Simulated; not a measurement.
CH₉N₃Ti (SMILES [CH3][Ti]([NH2])([NH2])[NH2])

```yaml
atoms:
  - { symbol: C, position_ang: [0.0446, 0.2226, -1.1802] }
  - { symbol: N, position_ang: [2.7977, -0.4643, 0.2951] }
  - { symbol: N, position_ang: [0.9620, -2.7828, -0.5902] }
  - { symbol: N, position_ang: [2.5024, -1.1411, -2.7024] }
  - { symbol: Ti, position_ang: [1.6525, -1.1038, -1.0373] }
  - { symbol: H, position_ang: [0.4050, 1.2542, -1.3369] }
  - { symbol: H, position_ang: [-0.6078, -0.0503, -2.0278] }
  - { symbol: H, position_ang: [-0.5592, 0.2020, -0.2562] }
  - { symbol: H, position_ang: [3.1374, 0.4958, 0.2908] }
  - { symbol: H, position_ang: [3.1066, -0.9340, 1.1410] }
  - { symbol: H, position_ang: [1.0542, -3.6588, -1.0959] }
  - { symbol: H, position_ang: [0.3360, -2.9077, 0.2032] }
  - { symbol: H, position_ang: [3.4695, -0.9234, -2.9234] }
  - { symbol: H, position_ang: [1.9832, -1.3129, -3.5614] }
```

Geometry: PBE0-D4/def2-SVP.

All numbers below come from an electronic-structure code, isolated molecule in a Gaussian basis; Kohn-Sham density functional theory, functional PBE0.

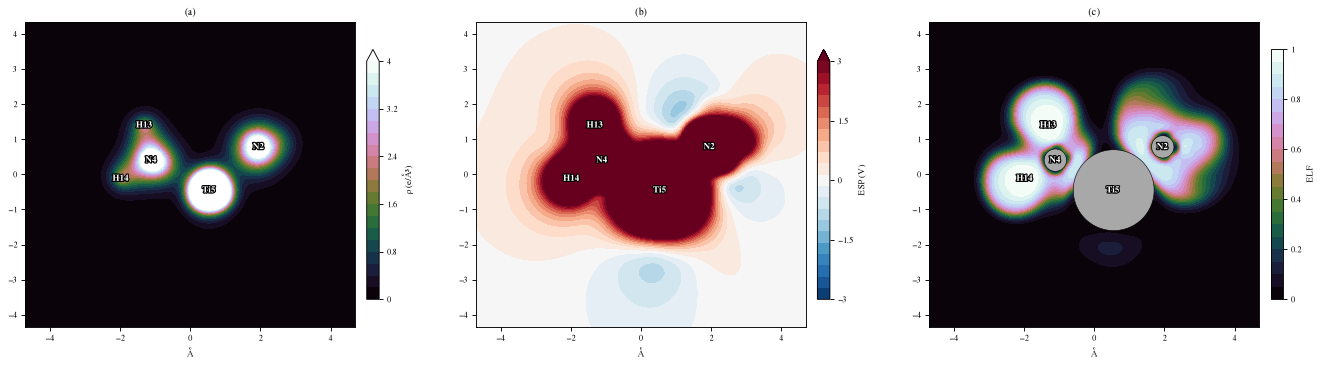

Figure 1. (a) electron density; (b) electrostatic potential; (c) electron localisation function on the plane of atoms Ti5, N4 and H13. Grey discs cover the atomic cores in the ELF map.

> Interpret the plot.

Atoms in the plane: N, Ti and H. Ti–N (1.87 Å): ρ at the midpoint is about 0.96 e/Å³; the ELF peaks at about 0.90 in the valence shell of N, 0.6 Å from its nucleus, and is about 0.30 at the midpoint. N–H (1.02 Å): ρ at the midpoint is about 2.8 e/Å³; the ELF climbs to about 1 towards the hydrogen, as it does in any bond to H: a covalent bond by its length. In this plane, outside the dense part of the molecule, the potential is most negative (−1.1 V) near N2 and N4.

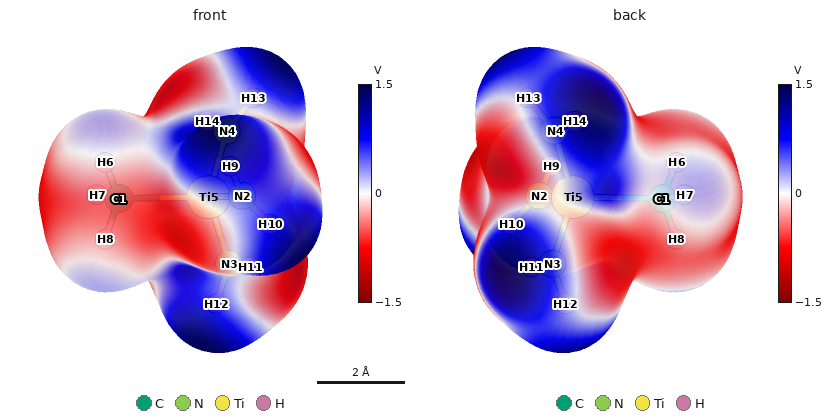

Figure 2. The molecular electrostatic potential painted on the density surface at 0.002 e/bohr³, seen from the front and from behind; red is negative and blue positive.

> Where is the surface potential most negative and most positive?

The most negative region (about −1.0 V) lies over N2, N3 and N4, the most positive (about +1.5 V) over the H atoms.

> How polar is the molecule by this calculation?

Its dipole moment is 1.08 D.

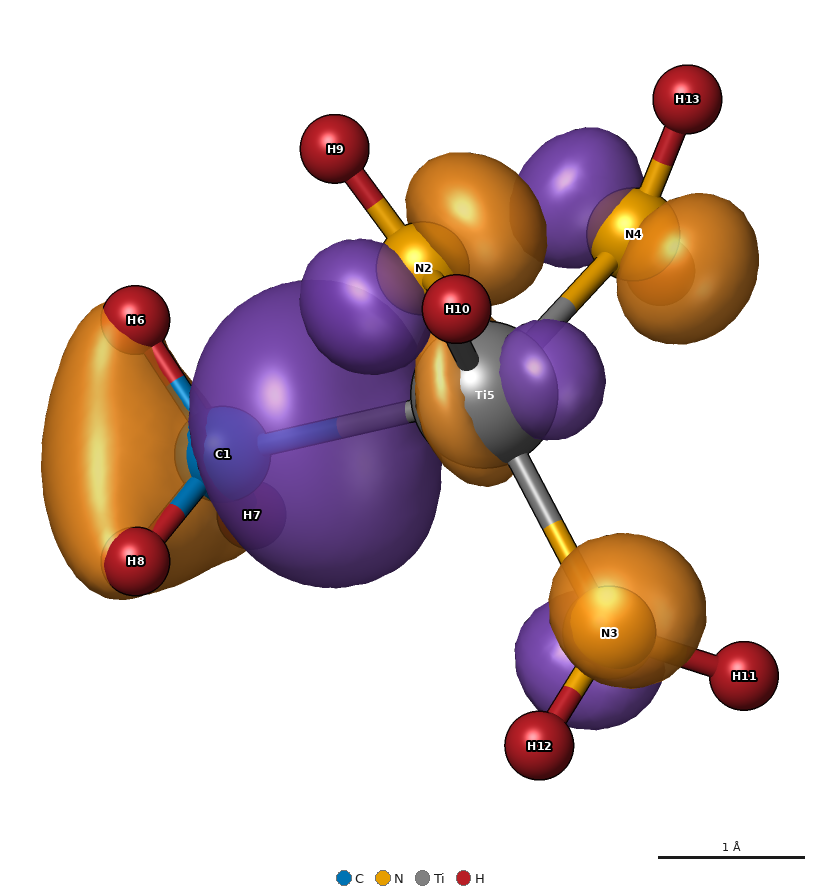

Figure 3. One frontier orbital at ±0.15 Å⁻³ᐟ² (orange and purple are the two phases), seen at an oblique angle.

> Which orbital is it: HOMO or LUMO?

The HOMO, at −6.98 eV. By Hirshfeld shares it lies mainly on C1 (about 40 %), Ti5 (about 20 %), N2 (about 10 %), N3 (about 10 %) and N4 (about 10 %).

Cost: a run of the calculation behind this (14 atoms in its input) needed 10 s of wall time on 2 threads of Arm Neoverse V1. Launch command: `dft run input.yaml --threads 2 --pin off --max-ram 6090MiB --events-out events.jsonl --progress --plain --runs-dir runs`. The host was shared with other jobs. The program was a development build.
